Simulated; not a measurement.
Input of the run:

```
crystal:
  lattice:
    - [3.85043472, 0.0, 0.0]
    - [-1.92521736, 3.3345742831, 0.0]
    - [0.0, 0.0, 32.0]
  atoms:
    - { symbol: Gd, position: [0.0, 0.0, 0.5], spin: 7.0 }
    - { symbol: S, position: [0.3333333333, 0.6666666667, 0.5553413173] }
    - { symbol: Cl, position: [0.3333333333, 0.6666666667, 0.4446586827] }
  periodic: [true, true, false]
basis:
  ecutwfc: 420
kpoints:
  mp_grid: { grid: [6, 6, 1] }
hamiltonian:
  xc: pbe
  dispersion: d3bj
  hubbard: { sites: [{ species: Gd, l: f, u_eff: 6.0 }] }
scf:
  occupations: { method: gaussian, width: 0.1 }
output:
  forces: true
  stress: true
  eigenvalues: true
  hubbard: { sites: [{ species: Gd, l: f }] }
  populations: true
magnetization:
  spin_polarized: true
```

Launched with:
```bash
dft run input.yaml --threads 4 --pin off --max-ram 10240MiB --backend cpu --events-out ev --progress --plain --runs-dir out
```

How will the Gd f shell be filled?

Counting eigenvalues over 0.6 as filled, Gd has 7 filled f states (f⁷), 7 up and 0 down; the eigenvalues sum to 7.0.

The run may have settled in a state above the lowest, so this need not be the ground state. The atoms aren't at rest in this cell (largest force 2.8 eV/Å), so the relaxed material can differ. The k mesh is coarse for this system. Spin-orbit coupling is left out, which matters for Gd. Open shells can settle in several states, and this one need not be the lowest.

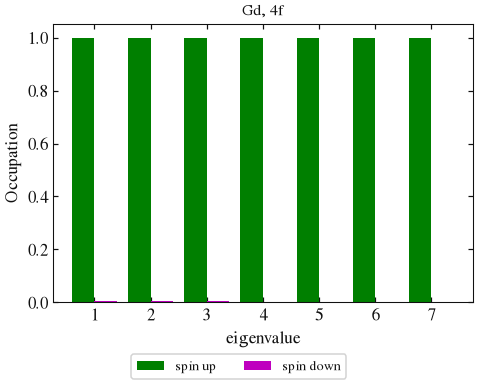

Eigenvalues of the local occupation matrix of the f shell (Löwdin-orthogonalised atomic projectors).

The PBE+U+D3(BJ) single point behind this (3 atoms in its input) took 7.8 s of wall time on 4 threads of Intel Xeon at 2.7 GHz, with a peak memory of 0.82 GiB. The host was shared, and the program was a development build.
